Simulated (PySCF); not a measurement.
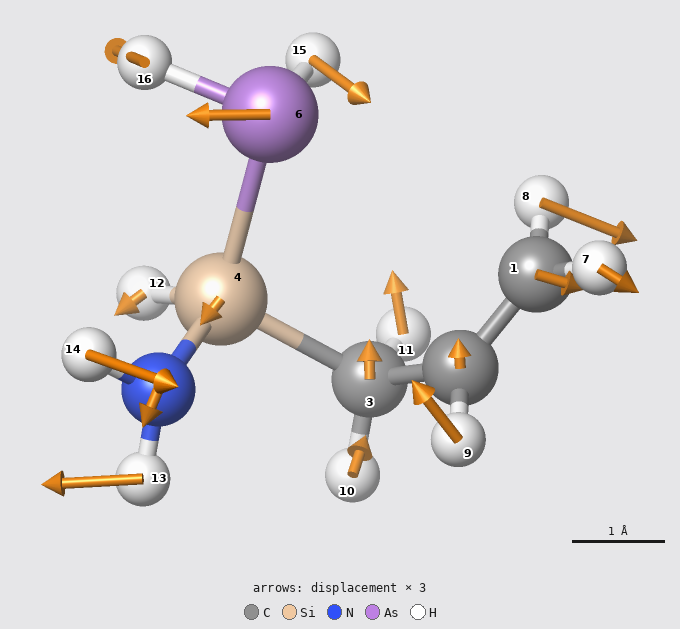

This is a relaxation of C$_{3}$H$_{10}$AsNSi. The starting structure is drawn; orange arrows show the displacements, 3 times their true length. The two geometries are superimposed by the best rigid fit.

The picture is a ball-and-stick view, seen at a tilt.

The start comes from GFN2-xTB.

Method: PBE0-D3(BJ)/def2-SVP geometry optimisation, gas phase (PySCF 2.14.0, density-fitted response routines). 

> Atoms of which element are displaced furthest, and by how much?

Hydrogen: up to 0.46 Å, against 0.31 Å for arsenic.

> What happened in the run?

The energy falls by 0.155 eV in 19 geometry steps. Largest force component: 1.2 eV/Å at the start, 0.017 eV/Å at the end. The forces were under the threshold at step 7 (counted from 0), but the run went on from there. An H atom moves most after the best rigid fit: 0.46 Å. By element the largest moves are H 0.46 Å, As 0.31 Å, C 0.20 Å, N 0.15 Å, Si 0.12 Å. Near-neighbour distances that change, for instance: As–Si 2.324 → 2.371 Å, C–Si 1.920 → 1.895 Å, As–H 1.500 → 1.523 Å, C–H 1.088 → 1.105 Å. Among the angles between lasting bonds that change: C–Si–N 105.8° → 110.5°, As–Si–H 117.1° → 112.6°, Si–C–H 110.6° → 106.8°. Among other motions, groups turn about N–Si by about 30°, As–Si by about 25°.

The PBE0-D3(BJ)/def2-SVP geometry optimisation behind this (16 atoms in its input) needed 4.4 min of wall time on one thread (processor not recorded).
